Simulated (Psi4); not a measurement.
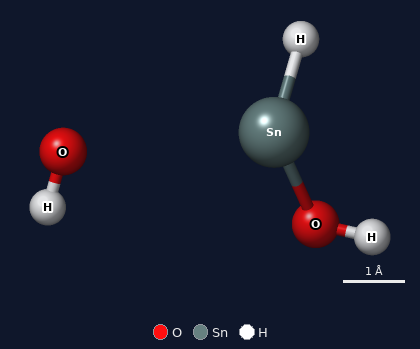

**Figure 1.** The input geometry (ball-and-stick view, seen at a tilt). Sticks mark near contacts.

# Run report: SnH3O2, single-point calculation (part 1 of 2)

The run: single-point calculation of SnH3O2, multiplicity 2. Method and program: r2SCAN/def2-SVP, UKS, dispersion D4, core potentials def2 (Psi4 1.11).

## The input (h3o2sn.py)
```python
import psi4

psi4.set_memory('1600 MB')
psi4.set_num_threads(1)
psi4.core.set_output_file('run.log', False)

molecule = psi4.geometry("""
0 2
O     -2.045840    -0.412053    -1.558473
Sn    -0.380540     0.575147    -1.964673
O      1.413900    -0.038300     1.016700
H     -2.649540    -0.510753    -2.298673
H     -0.668940     2.298747    -1.949373
H      1.182700    -0.886000     1.408100
symmetry c1
""")

psi4.set_options(dict(basis='def2-SVP', reference='uks'))

psi4.set_options({'reference': 'uhf', 'stability_analysis': 'follow', 'max_attempts': 5})
psi4.energy('scf')
psi4.set_options({'reference': 'uks', 'stability_analysis': 'none', 'guess': 'read', 'guess_mix': False})

E = psi4.energy('r2scan-d4')
print(f'r2scan-d4 energy: {E:.10f} Eh')
for k, v in sorted(psi4.core.scalar_variables().items()):
    print(f'{k:45s} {v:18.10f}')
```

Hardware: 1 thread of AMD EPYC (Zen 3), 128 GiB of memory available, shared host.

Launch command:
```bash
python h3o2sn.py
```

## Output
```
=> Loading Basis Set <=

    Name: DEF2-SVP
    Role: ORBITAL
    Keyword: BASIS

    !!!  WARNING: ECP capability is in beta. Please check occupations closely.  !!!

         ---------------------------------------------------------
                                   SCF
                              UHF Reference
                        1 Threads,   1525 MiB Core
         ---------------------------------------------------------

  ==> Geometry <==

    Molecular point group: c1
    Full point group: C1

    Geometry (in Angstrom), charge = 0, multiplicity = 2:

       Center              X                  Y                   Z               Mass
    ------------   -----------------  -----------------  -----------------  -----------------
         O           -1.672165961760    -0.816577295477     0.036566813411    15.994914619570
         SN          -0.006865961760     0.170622704523    -0.369633186589   119.902201630000
         O            1.787574038240    -0.442824295477     2.611739813411    15.994914619570
         H           -2.275865961760    -0.915277295477    -0.703633186589     1.007825032230
         H           -0.295265961760     1.894222704523    -0.354333186589     1.007825032230
         H            1.556374038240    -1.290524295477     3.003139813411     1.007825032230

  Running in c1 symmetry.

  Rotational constants: A =      0.28572  B =      0.08194  C =      0.06490 [cm^-1]
  Rotational constants: A =   8565.59167  B =   2456.42523  C =   1945.64948 [MHz]
  Nuclear repulsion =  108.724168118269148

  Charge       = 0
  Multiplicity = 2
  Electrons    = 41
  Nalpha       = 21
  Nbeta        = 20

  ==> Algorithm <==

  SCF Algorithm Type is DF.
  DIIS enabled.
  MOM disabled.
  Fractional occupation disabled.
  Guess Type is SAD.
  Energy threshold   = 1.00e-06
  Density threshold  = 1.00e-06
  Integral threshold = 1.00e-12

  ==> Primary Basis <==

  Basis Set: DEF2-SVP
    Blend: DEF2-SVP
    Number of shells: 31
    Number of basis functions: 69
    Number of Cartesian functions: 73
    Spherical Harmonics?: true
    Max angular momentum: 2

  Core potential: DEF2-SVP
    Number of shells: 4
    Number of ECP primitives: 18
    Number of ECP core electrons: 28
    Max angular momentum: 3

   => Loading Basis Set <=

    Name: (DEF2-SVP AUX)
    Role: JKFIT
    Keyword: DF_BASIS_SCF

  ==> Integral Setup <==

  DFHelper Memory: AOs need 0.016 GiB; user supplied 1.118 GiB.
  SCF_SUBTYPE=INCORE selected. In-core MEM_DF algorithm will be used.
  Using in-core AOs.

  ==> MemDFJK: Density-Fitted J/K Matrices <==

    J tasked:                   Yes
    K tasked:                   Yes
    wK tasked:                   No
    Memory [MiB]:              1144
    Algorithm:                 Core
    Schwarz Cutoff:           1E-12
    Mask sparsity (%):       9.5778
    Fitting Condition:        1E-10

   => Auxiliary Basis Set <=

  Basis Set: (DEF2-SVP AUX)
    Blend: DEF2-UNIVERSAL-JKFIT
    Number of shells: 114
    Number of basis functions: 426
    Number of Cartesian functions: 555
    Spherical Harmonics?: true
    Max angular momentum: 5

  Minimum eigenvalue in the overlap matrix is 3.8065733529E-02.
  Reciprocal condition number of the overlap matrix is 9.9281963510E-03.
    Using symmetric orthogonalization.

  ==> Pre-Iterations <==

  SCF Guess: Superposition of Atomic Densities via on-the-fly atomic UHF (no occupation information).

   -------------------------
    Irrep   Nso     Nmo
   -------------------------
     A         69      69
   -------------------------
    Total      69      69
   -------------------------

  ==> Iterations <==

                           Total Energy        Delta E     RMS |[F,P]|

   @DF-UHF iter SAD:  -361.82750471808981   -3.61828e+02   0.00000e+00
   @DF-UHF iter   1:  -364.17870594370441   -2.35120e+00   1.14647e-02 ADIIS/DIIS
   @DF-UHF iter   2:  -362.70705721580339    1.47165e+00   2.22404e-02 ADIIS/DIIS
   @DF-UHF iter   3:  -364.41917411068511   -1.71212e+00   4.82686e-03 ADIIS/DIIS
   @DF-UHF iter   4:  -364.47432769944118   -5.51536e-02   1.59629e-03 ADIIS/DIIS
   @DF-UHF iter   5:  -364.49067410615021   -1.63464e-02   5.97485e-04 ADIIS/DIIS
   @DF-UHF iter   6:  -364.49727293675699   -6.59883e-03   7.33707e-04 ADIIS/DIIS
   @DF-UHF iter   7:  -364.50196409291749   -4.69116e-03   8.47292e-04 ADIIS/DIIS
   @DF-UHF iter   8:  -364.49372916243954    8.23493e-03   6.78683e-04 ADIIS/DIIS
   @DF-UHF iter   9:  -364.49497228097260   -1.24312e-03   1.94616e-04 ADIIS/DIIS
   @DF-UHF iter  10:  -364.49532666213588   -3.54381e-04   6.34977e-05 DIIS
   @DF-UHF iter  11:  -364.49539756124813   -7.08991e-05   6.01869e-05 DIIS
   @DF-UHF iter  12:  -364.49546888108546   -7.13198e-05   4.35986e-05 DIIS
   @DF-UHF iter  13:  -364.49552817157996   -5.92905e-05   4.28778e-05 DIIS
   @DF-UHF iter  14:  -364.49557281984784   -4.46483e-05   4.18277e-05 DIIS
   @DF-UHF iter  15:  -364.49580883064510   -2.36011e-04   5.99023e-05 DIIS
   @DF-UHF iter  16:  -364.49596078764057   -1.51957e-04   5.14446e-05 DIIS
   @DF-UHF iter  17:  -364.49596477299997   -3.98536e-06   9.16621e-05 DIIS
   @DF-UHF iter  18:  -364.49600632231954   -4.15493e-05   7.89261e-05 DIIS
   @DF-UHF iter  19:  -364.49602173553171   -1.54132e-05   4.62011e-05 DIIS
   @DF-UHF iter  20:  -364.49603297319322   -1.12377e-05   2.10538e-05 DIIS
   @DF-UHF iter  21:  -364.49603625198910   -3.27880e-06   4.94299e-06 DIIS
   @DF-UHF iter  22:  -364.49603556467923    6.87310e-07   1.30744e-05 DIIS
   @DF-UHF iter  23:  -364.49603427963916    1.28504e-06   2.10798e-05 DIIS
   @DF-UHF iter  24:  -364.49603595338874   -1.67375e-06   1.80038e-05 DIIS
   @DF-UHF iter  25:  -364.49603553995843    4.13430e-07   7.24563e-06 DIIS
   @DF-UHF iter  26:  -364.49603597982667   -4.39868e-07   1.82073e-06 DIIS
   @DF-UHF iter  27:  -364.49603598731522   -7.48855e-09   4.41447e-07 DIIS
  Energy and wave function converged.

    Negative totally symmetric eigenvalue detected: -0.209623
    Wavefunction unstable!
    Lowest UHF->UHF stability eigenvalues:
       A -0.209623

    Rotating orbitals by 0.5 * pi / 2 radians along unstable eigenvector.
    Running SCF again with the rotated orbitals.
   @DF-UHF iter  28:  -364.41293208110051   -3.64413e+02   5.41901e-03 ADIIS/DIIS
   @DF-UHF iter  29:  -364.58980685717222   -1.76875e-01   2.73487e-03 ADIIS/DIIS
   @DF-UHF iter  30:  -364.61202622574103   -2.22194e-02   6.32237e-04 ADIIS/DIIS
   @DF-UHF iter  31:  -364.61585523318871   -3.82901e-03   2.80730e-04 ADIIS/DIIS
   @DF-UHF iter  32:  -364.61671223283895   -8.57000e-04   1.67917e-04 ADIIS/DIIS
   @DF-UHF iter  33:  -364.61726571108193   -5.53478e-04   1.06448e-04 ADIIS/DIIS
   @DF-UHF iter  34:  -364.61753337721922   -2.67666e-04   6.02932e-05 DIIS
   @DF-UHF iter  35:  -364.61761266696828   -7.92897e-05   3.83041e-05 DIIS
   @DF-UHF iter  36:  -364.61765200080009   -3.93338e-05   2.48869e-05 DIIS
   @DF-UHF iter  37:  -364.61767559943416   -2.35986e-05   1.87668e-05 DIIS
[... 23 lines of further cycles ...]
   @DF-UHF iter  61:  -364.61809508195870   -5.09042e-06   5.06351e-05 DIIS
   @DF-UHF iter  62:  -364.61810025070685   -5.16875e-06   2.93395e-05 DIIS
   @DF-UHF iter  63:  -364.61810169425939   -1.44355e-06   4.44970e-05 DIIS
   @DF-UHF iter  64:  -364.61810306184202   -1.36758e-06   3.64707e-05 DIIS
   @DF-UHF iter  65:  -364.61810372981921   -6.67977e-07   3.32000e-05 DIIS
   @DF-UHF iter  66:  -364.61810422027008   -4.90451e-07   2.78749e-05 DIIS
   @DF-UHF iter  67:  -364.61810486463617   -6.44366e-07   2.64809e-05 DIIS
   @DF-UHF iter  68:  -364.61810673416323   -1.86953e-06   2.72469e-06 DIIS
   @DF-UHF iter  69:  -364.61810752972281   -7.95560e-07   8.08210e-06 DIIS
   @DF-UHF iter  70:  -364.61810770581036   -1.76088e-07   8.57097e-07 DIIS
    Wavefunction stable under totally symmetric rotations.
    Lowest totally symmetric eigenvalue: 0.001838
    Lowest UHF->UHF stability eigenvalues:
       A 0.001838

    Stability analysis over.

  ==> Post-Iterations <==

   @Spin Contamination Metric:   1.524882848E-01
   @S^2 Expected:                7.500000000E-01
   @S^2 Observed:                9.024882848E-01
   @S   Expected:                5.000000000E-01
   @S   Observed:                5.000000000E-01

    Orbital Energies [Eh]
    ---------------------

    Alpha Occupied:

       1A    -20.636560     2A    -20.514386     3A     -5.861330
       4A     -4.055163     5A     -4.047204     6A     -4.043678
       7A     -1.370886     8A     -1.339655     9A     -1.318549
      10A     -1.316557    11A     -1.314159    12A     -1.306717
      13A     -1.231919    14A     -0.686521    15A     -0.659805
      16A     -0.652635    17A     -0.566885    18A     -0.562610
      19A     -0.488402    20A     -0.456301    21A     -0.303488

    Alpha Virtual:

      22A      0.026191    23A      0.115064    24A      0.170853
      25A      0.181906    26A      0.239358    27A      0.305078
      28A      0.367581    29A      0.413302    30A      0.452191
      31A      0.499513    32A      0.536126    33A      0.540132
      34A      0.614447    35A      0.697199    36A      0.810916
      37A      0.917809    38A      0.948339    39A      1.102449
      40A      1.140249    41A      1.226974    42A      1.252935
      43A      1.314583    44A      1.323154    45A      1.398600
      46A      1.568511    47A      1.635798    48A      1.663070
      49A      1.717113    50A      1.783626    51A      1.833596
      52A      1.924172    53A      2.134646    54A      2.501615
      55A      2.591726    56A      2.890377    57A      2.891213
      58A      3.056786    59A      3.146483    60A      3.248186
      61A      3.308024    62A      3.376797    63A      3.378545
      64A      4.039621    65A      4.142208    66A     15.004394
      67A     15.155496    68A     15.704530    69A     52.351939

    Beta Occupied:

       1A    -20.595504     2A    -20.513277     3A     -5.861679
       4A     -4.055252     5A     -4.047465     6A     -4.043871
       7A     -1.339175     8A     -1.318912     9A     -1.316454
      10A     -1.314378    11A     -1.307026    12A     -1.229413
      13A     -1.217427    14A     -0.657880    15A     -0.641841
      16A     -0.559863    17A     -0.520061    18A     -0.479796
      19A     -0.454220    20A     -0.304620

    Beta Virtual:

      21A      0.023822    22A      0.114372    23A      0.118825
      24A      0.173690    25A      0.190601    26A      0.242166
      27A      0.306994    28A      0.376829    29A      0.401527
      30A      0.453406    31A      0.501300    32A      0.531820
      33A      0.542627    34A      0.615436    35A      0.698789
      36A      0.823068    37A      0.917284    38A      0.948370
      39A      1.166437    40A      1.227508    41A      1.284052
      42A      1.307275    43A      1.319454    44A      1.339628
      45A      1.402436    46A      1.569435    47A      1.658057
      48A      1.670668    49A      1.716878    50A      1.783767
      51A      1.833887    52A      1.923990    53A      2.134932
      54A      2.526899    55A      2.591894    56A      3.011770
      57A      3.013044    58A      3.060015    59A      3.149697
      60A      3.324183    61A      3.348538    62A      3.377633
      63A      3.379989    64A      4.071537    65A      4.142646
      66A     15.005805    67A     15.153518    68A     15.704172
      69A     52.351778

    Final Occupation by Irrep:
              A
    DOCC [    20 ]
    SOCC [     1 ]
    NA   [    21 ]
    NB   [    20 ]

  @DF-UHF Final Energy:  -364.61810770581036

   => Energetics <=

    Nuclear Repulsion Energy =            108.7241681182691480
    One-Electron Energy =                -802.1727830492756084
    Two-Electron Energy =                 328.8305072251960723
    Total Energy =                       -364.6181077058103597

  UHF NO Occupations:
  HONO-2 :   19  A 1.9983313
  HONO-1 :   20  A 1.9236896
  HONO-0 :   21  A 1.0000000
  LUNO+0 :   22  A 0.0763104
  LUNO+1 :   23  A 0.0016687
  LUNO+2 :   24  A 0.0005230
  LUNO+3 :   25  A 0.0003257

Computation Completed

Properties will be evaluated at   0.000000,   0.000000,   0.000000 [a0]

Properties computed using the SCF density matrix

 Multipole Moments:

 ------------------------------------------------------------------------------------
     Multipole            Electronic (a.u.)      Nuclear  (a.u.)        Total (a.u.)
 ------------------------------------------------------------------------------------

 L = 1.  Multiply by 2.5417464519 to convert [e a0] to [Debye]
 Dipole X            :          0.4954146           -0.4583426            0.0370720
 Dipole Y            :         12.1952763          -12.5347275           -0.3394512
 Dipole Z            :        -28.5160509           28.3453181           -0.1707328
 Magnitude           :                                                    0.3817737

 ------------------------------------------------------------------------------------

	total time  =          7 seconds =       0.12 minutes

   => Loading Basis Set <=

    Name: DEF2-SVP
    Role: ORBITAL
    Keyword: BASIS

    !!!  WARNING: ECP capability is in beta. Please check occupations closely.  !!!

   => R2SCAN-D4(BJ,EEQ)ATM: Empirical Dispersion <=

        a1 =       0.515592
        a2 =       5.773429
       alp =      16.000000
        s6 =       1.000000
        s8 =       0.601875
        s9 =       1.000000
        ga =       3.000000
        gc =       2.000000
        wf =       6.000000
```

The Psi4 run behind this (6 atoms in its input) took 34 s of wall time on one thread of AMD EPYC 7R43 (Zen 3). The machine was shared with other jobs.
